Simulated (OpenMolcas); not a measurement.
Run report: CuF, geometry relaxation (part 1 of 4)

The run: geometry relaxation of CuF, SMILES [F][Cu]. Method and program: CASSCF/ANO-RCC-VDZP, DKH2 (OpenMolcas 26.06).

The geometry comes from this level: PBE0-D4/def2-TZVP.

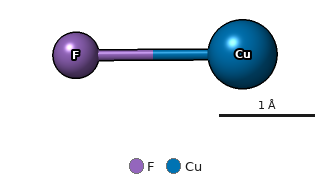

Figure 1. The starting structure (ball-and-stick view, seen on its broad side). Sticks mark near contacts. Bond lengths as drawn: Cu–F 1.76 Å.

Input file:
```
&GATEWAY
  Coord
  2
  angstrom
  F        0.751010      -0.268940       0.377080
  Cu      -0.751010       0.268940      -0.377080
  Basis=ANO-RCC-VDZP
  Group=NoSym
>>> COPY $CurrDir/step2.RasOrb $Project.RasOrb
>>> EXPORT MOLCAS_MAXITER=40
>>> Do While

&SEWARD

&RASSCF
  FileOrb=$Project.RasOrb
  Spin=1
  Nactel=2 0 0
  Inactive=18
  Ras2=2
  CIRoot=3 3 1
  RlxRoot=2
  OrbListing=Nothing
  OrbAppear=Compact

&SLAPAF
>>> EndDo
```

Command:
```bash
export MOLCAS_MEM=1860
pymolcas step17.inp > step17.log
```

The program's output:
```
--- Start Module: gateway ---

                                              &GATEWAY

                       available to each process: 1.9 GB of memory, 1 thread

++    Symmetry information:
      ---------------------

                    Character Table for C1

                             E
                    a        1  x, y, xy, Rz, z, xz, Ry, yz, Rx, I
--

++    Basis set information:
      ----------------------

      Basis set label: F.ANO-RCC...3S2P1D.

      Electronic valence basis set:
      ------------------
      Associated Effective Charge   9.000000 au
      Associated Actual Charge      9.000000 au
      Nuclear Model: Point charge

      Shell  nPrim  nBasis  Cartesian Spherical Contaminant
         s      14       3        X
         p       9       2        X
         d       4       1                 X

      Basis set label: CU.ANO-RCC...5S4P2D1F.

      Electronic valence basis set:
      ------------------
      Associated Effective Charge  29.000000 au
      Associated Actual Charge     29.000000 au
      Nuclear Model: Point charge

      Shell  nPrim  nBasis  Cartesian Spherical Contaminant
         s      21       5        X
         p      15       4        X
         d      10       2                 X
         f       6       1                 X
--

++    Molecular structure info:
      -------------------------

                    ************************************************
                    **** Cartesian Coordinates / bohr, angstrom ****
                    ************************************************

     Center  Label                x              y              z                     x              y              z
        1      F1               1.419203      -0.508223       0.712578              0.751010      -0.268940       0.377080
        2      CU2             -1.419203       0.508223      -0.712578             -0.751010       0.268940      -0.377080
--

            Nuclear Potential Energy             78.26594492 au

--- Stop Module: gateway /rc=_RC_ALL_IS_WELL_ ---

>>> COPY step2.RasOrb step17.RasOrb

>>> EXPORT MOLCAS_MAXITER = 40

--- Start Module: seward ---

                                              &SEWARD

                       available to each process: 1.9 GB of memory, 1 thread

               SEWARD will generate:
                  Multipole Moment integrals up to order  2
                  Kinetic Energy integrals
                  Nuclear Attraction integrals (point charge)
                  One-Electron Hamiltonian integrals
                  Velocity integrals
                  Relativistic Douglas-Kroll-Hess integrals:
                    - Parametrization         : EXP
                    - DKH order of Hamiltonian: 2
                    - DKH order of Properties : 0
                         - multipole moment operators
                         - electric potential operators
                         - contact operators
                  Orbital angular momentum around ( -0.7610   0.2725  -0.3821 )
                  Velocity quadrupole around ( -0.7610   0.2725  -0.3821 )
                  Atomic mean-field integrals
                  Two-Electron Repulsion integrals

                   Integrals are discarded if absolute value <: 1.00E-14
                   Integral cutoff threshold is set to       <: 1.00E-16

            Nuclear Potential Energy             78.26594492 au

      Basis set specifications :
      Symmetry species         a
      Basis functions           48

--- Stop Module: seward /rc=_RC_ALL_IS_WELL_ ---
--- Module seward spent 4 seconds ---

--- Start Module: rasscf ---

                                              &RASSCF

                       available to each process: 1.9 GB of memory, 1 thread

      Header of the ONEINT file:
      --------------------------

      OrdInt status: non-squared

      Cartesian coordinates in angstrom:
      -----------------------------------------------------
      No.  Label        X            Y            Z
      -----------------------------------------------------
       1   F1         0.75101000  -0.26894000   0.37708000
       2   CU2       -0.75101000   0.26894000  -0.37708000
      -----------------------------------------------------
      Nuclear repulsion energy =   78.26594492

++    Wave function specifications:
      -----------------------------

      Number of closed shell electrons          36
      Number of electrons in active shells       2
      Max number of holes in RAS1 space          0
      Max nr of electrons in RAS3 space          0
      Number of inactive orbitals               18
      Number of active orbitals                  2
      Number of secondary orbitals              28
      Spin quantum number                      0.0
      State symmetry                             1
--

++    Orbital specifications:
      -----------------------

      Symmetry species                           1
                                                 a
      Frozen orbitals                            0
      Inactive orbitals                         18
      Active orbitals                            2
      RAS1 orbitals                              0
      RAS2 orbitals                              2
      RAS3 orbitals                              0
      Secondary orbitals                        28
      Deleted orbitals                           0
      Number of basis functions                 48
--

++    CI expansion specifications:
      ----------------------------

      Number of CSFs                             3
      Number of spin combinations                3
      Number of determinants                     4
      Number of root(s) required                 3
      Root chosen for geometry opt.              2
      CI roots used                              1     2     3
      weights                                0.333 0.333 0.333
      highest root included in the CI            3
      max. size of the explicit Hamiltonian      3
--

++    Optimization specifications:
      ----------------------------

      RASSCF algorithm: Conventional
      Maximum number of macro iterations       200
      Maximum number of SX iterations          100
      Threshold for RASSCF energy            1.000E-08
      Threshold for max MO rotation          1.000E-01
      Threshold for max BLB element          1.000E-04
      Level shift parameter                  5.000E-01
      Make Quasi-Newton update
--

      The MO-coefficients are taken from the file:
      step17.RasOrb
      Title: RASSCF average (pseudo-natural) orbitals

      Total molecular charge    0.00

      ************************************************************************************************************************
      *                                            Wave function control section                                             *
      ************************************************************************************************************************

                                         RASSCF iterations: Energy and convergence statistics
                                         ----------------------------------------------------

          iter iter root      energy       change     param      element    value   shift minimum  type update hh:mm:ss
 Nr of preliminary CI iterations:   1
      Total energies have been shifted. Add                -1000.00 au
        1   1    2    0  -752.52247877    0.00E+00  -1.15E-06   16  36 1 -9.48E-07   0.16   0.00    SX    NO    0:00:00
        2   1    2    0  -752.52247877   -1.34E-11   5.10E-07   19  24 1  3.52E-07   0.16   0.00    SX    NO    0:00:00
        3   1    2    0  -752.52247877   -5.68E-12  -1.70E-07   13  23 1 -1.47E-07   0.16   0.00    SX    NO    0:00:00
        4   1    2    0  -752.52247877   -1.59E-12   1.04E-07   19  24 1  7.13E-08   0.16   0.00    SX    NO    0:00:00
      Convergence after  4 iterations
        5   1    2    0  -752.52247877    1.59E-12   1.04E-07   18  26 1 -4.66E-08   0.16   0.00    SX    NO    0:00:00

      ************************************************************************************************************************
                                                      Wave function printout:
                       occupation of active orbitals, and spin coupling of open shells (u,d: Spin up or down)
      ************************************************************************************************************************

      Note: transformation to natural orbitals
      has been made, which may change the order of the CSFs.

      printout of CI-coefficients larger than  0.05 for root  1
      energy=   -1752.662922
      conf/sym  11     Coeff  Weight
             1  20  -0.26652 0.07103
             2  ud   0.22173 0.04917
             3  02   0.93798 0.87980

      printout of CI-coefficients larger than  0.05 for root  2
      energy=   -1752.592403
      conf/sym  11     Coeff  Weight
             1  20   0.65441 0.42825
             2  ud   0.75611 0.57170

      printout of CI-coefficients larger than  0.05 for root  3
      energy=   -1752.312111
      conf/sym  11     Coeff  Weight
             1  20   0.70762 0.50072
             2  ud  -0.61574 0.37914
             3  02   0.34662 0.12015

      Natural orbitals and occupation numbers for root  1
      sym 1:   0.164271   1.835729

      Natural orbitals and occupation numbers for root  2
      sym 1:   1.826954   0.173046

      Natural orbitals and occupation numbers for root  3
      sym 1:   1.993774   0.006226

      ************************************************************************************************************************
      *                                                    Final results                                                     *
      ************************************************************************************************************************

++    Final optimization conditions:
      ------------------------------

      Average CI energy                           -1752.52247877
      RASSCF energy for state  2                  -1752.59240261
      Super-CI energy                                -0.00000000
      RASSCF energy change                            0.00000000
      Max change in MO coefficients              -9.279E-08
      Max non-diagonal density matrix element     1.035E-07
      Maximum BLB matrix element                 -4.658E-08
      (orbital pair  18,  26 in symmetry   1)
      Norm of electronic gradient            5.734E-01
--

      Final state energy(ies):
      ------------------------

::    RASSCF root number  1 Total energy:  -1752.66292234
::    RASSCF root number  2 Total energy:  -1752.59240261
::    RASSCF root number  3 Total energy:  -1752.31211135
      Von Neumann Entropy (Root   1) =  0.40966

      Mulliken population analysis for root number:  1
      -----------------------------------------------

++    Molecular charges:
      ------------------

      Mulliken charges per centre
      ---------------------------

                F1      CU2
      Total    9.6499 28.3501

      N-E     -0.6499  0.6499

      Total electronic charge=   38.000000

      Total            charge=   -0.000000
--

      Expectation values of various properties for root number:  1
      -----------------------------------------------------------

++    Molecular properties:
      ---------------------

      Charge (e):
                      =   -0.0000
      Dipole Moment (debye):
      Origin of the operator (angstrom)=   -0.4027    0.1442   -0.2022
                   X= -4.4763E+00               Y=  1.6030E+00               Z= -2.2475E+00           Total=  5.2591E+00
      Quadrupole Moment (debye*angstrom):
      Origin of the operator (angstrom)=   -0.4027    0.1442   -0.2022
                  XX= -1.9579E+01              XY=  6.4856E-01              XZ= -9.0935E-01              YY= -1.8000E+01
                  YZ=  3.2564E-01              ZZ= -1.8224E+01
      In traceless form (debye*angstrom)
                  XX= -1.4667E+00              XY=  9.7284E-01              XZ= -1.3640E+00              YY=  9.0159E-01
                  YZ=  4.8846E-01              ZZ=  5.6510E-01
--

      LoProp population analysis for root number:  1
      -----------------------------------------------

++    LoProp analysis:
      ----------------

++    Static properties:
      ------------------

      LoProp Charges per center

                   F1       CU2
      Nuclear      9.0000  29.0000
      Electronic  -9.7043 -28.2957

      Total       -0.7043   0.7043
--

      Natural Bond Order analysis for root number:  1

++    Natural Bond Order analysis
      ---------------------------
      Based on LoProp computed density
      -------------------------------------------------------------------------------------
      Atom A       Atom B       Bond Order
      -------------------------------------------------------------------------------------
      NBO located      1.000 non-bonded electrons on atom F1
      NBO located      1.011 non-bonded electrons on atom F1
      NBO located      1.019 non-bonded electrons on atom CU2
      NBO located      1.016 non-bonded electrons on atom CU2
      NBO located      0.995 non-bonded electrons on atom CU2
      NBO located      0.998 non-bonded electrons on atom CU2
      NBO located      0.999 non-bonded electrons on atom CU2
      NBO located      0.999 non-bonded electrons on atom CU2
      NBO located      1.000 non-bonded electrons on atom CU2
      NBO located      1.000 non-bonded electrons on atom CU2
      NBO located      1.000 non-bonded electrons on atom CU2
      NBO located      1.000 non-bonded electrons on atom CU2
      NBO located      1.000 non-bonded electrons on atom CU2
      The remaining    6.084 electrons are to be considered as diffuse
--

--

      Von Neumann Entropy (Root   2) =  0.42476

      Mulliken population analysis for root number:  2
      -----------------------------------------------

++    Molecular charges:
      ------------------

      Mulliken charges per centre
      ---------------------------

                F1      CU2
      Total    9.7842 28.2158

      N-E     -0.7842  0.7842

      Total electronic charge=   38.000000

      Total            charge=   -0.000000
--

      Expectation values of various properties for root number:  2
      -----------------------------------------------------------

++    Molecular properties:
      ---------------------

      Charge (e):
                      =   -0.0000
      Dipole Moment (debye):
      Origin of the operator (angstrom)=   -0.4027    0.1442   -0.2022
                   X= -4.0607E+00               Y=  1.4542E+00               Z= -2.0389E+00           Total=  4.7709E+00
      Quadrupole Moment (debye*angstrom):
      Origin of the operator (angstrom)=   -0.4027    0.1442   -0.2022
                  XX= -2.2504E+01              XY=  2.5103E+00              XZ= -3.5197E+00              YY= -1.6393E+01
                  YZ=  1.2604E+00              ZZ= -1.7262E+01
      In traceless form (debye*angstrom)
                  XX= -5.6769E+00              XY=  3.7654E+00              XZ= -5.2795E+00              YY=  3.4896E+00
                  YZ=  1.8906E+00              ZZ=  2.1872E+00
--

      LoProp population analysis for root number:  2
      -----------------------------------------------

++    LoProp analysis:
      ----------------

++    Static properties:
      ------------------

      LoProp Charges per center

                   F1       CU2
      Nuclear      9.0000  29.0000
      Electronic  -9.9003 -28.0997

      Total       -0.9003   0.9003
--

      Natural Bond Order analysis for root number:  2

++    Natural Bond Order analysis
      ---------------------------
      Based on LoProp computed density
      -------------------------------------------------------------------------------------
      Atom A       Atom B       Bond Order
      -------------------------------------------------------------------------------------
      NBO located      1.000 non-bonded electrons on atom F1
      NBO located      1.005 non-bonded electrons on atom F1
      NBO located      1.010 non-bonded electrons on atom F1
      NBO located      1.010 non-bonded electrons on atom CU2
      NBO located      1.009 non-bonded electrons on atom CU2
      NBO located      0.993 non-bonded electrons on atom CU2
      NBO located      0.997 non-bonded electrons on atom CU2
      NBO located      0.999 non-bonded electrons on atom CU2
      NBO located      0.999 non-bonded electrons on atom CU2
      NBO located      1.000 non-bonded electrons on atom CU2
      NBO located      1.000 non-bonded electrons on atom CU2
      NBO located      1.000 non-bonded electrons on atom CU2
      NBO located      1.000 non-bonded electrons on atom CU2
      NBO located      1.000 non-bonded electrons on atom CU2
      The remaining    4.972 electrons are to be considered as diffuse
--

--

      Von Neumann Entropy (Root   3) =  0.03041

      Mulliken population analysis for root number:  3
      -----------------------------------------------

++    Molecular charges:
      ------------------

      Mulliken charges per centre
      ---------------------------

                F1      CU2
      Total    9.5065 28.4935

      N-E     -0.5065  0.5065

      Total electronic charge=   38.000000

      Total            charge=   -0.000000
--
```

Run time: the OpenMolcas run behind this (2 atoms in its input) needed 87 s of wall time on one thread of AMD EPYC 7R43 (Zen 3). The host was shared, so the time is rough.
